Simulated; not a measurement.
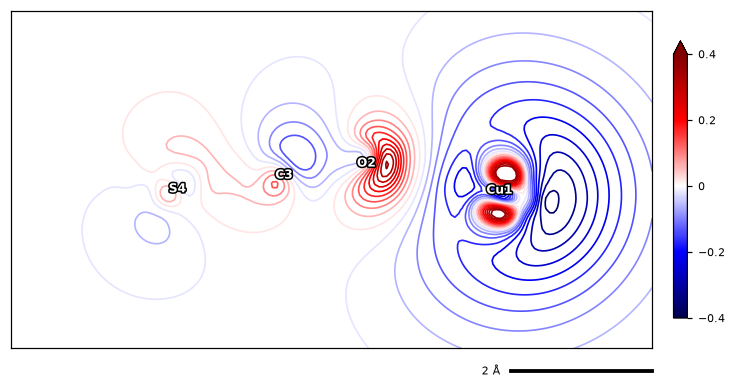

The picture shows: CCuOS (charge +1). The LUMO on the molecular plane (values in Å⁻³ᐟ²; the overall sign is arbitrary).

Geometry: PBE0-D4/def2-TZVP.

Method: RKS PBE0-D4/def2-TZVPPD.

Input file:

```
crystal:
  periodic: [false, false, false]
  atoms:
    - {symbol: Cu, position_ang: [-0.123739, -0.071287, -2.382220]}
    - {symbol: O, position_ang: [-0.252501, -0.138932, -0.455641]}
    - {symbol: C, position_ang: [0.021488, 0.012794, 0.681338]}
    - {symbol: S, position_ang: [0.354652, 0.197425, 2.156523]}
basis:
  gaussian: {orbitals: "def2-TZVPPD.json"}
total_charge: 1
hamiltonian: {xc: pbe0, dispersion: d4}
output: {orbitals: {seedname: orbitals}}
```

Launched as:

```sh
dft run in.yaml --threads 4 --pin off --events-out ev --progress --plain --max-ram 9574MiB
```

### What is the character of this orbital?

By Hirshfeld shares it lies mainly on Cu1 (about 95 %). Its energy is −8.15 eV.

Run time: the PBE0-D4/def2-TZVPPD run behind this (4 atoms in its input) needed 1.2 s of wall time on 4 threads of Intel Xeon 6975P-C. The host was shared, and the program was a development build.
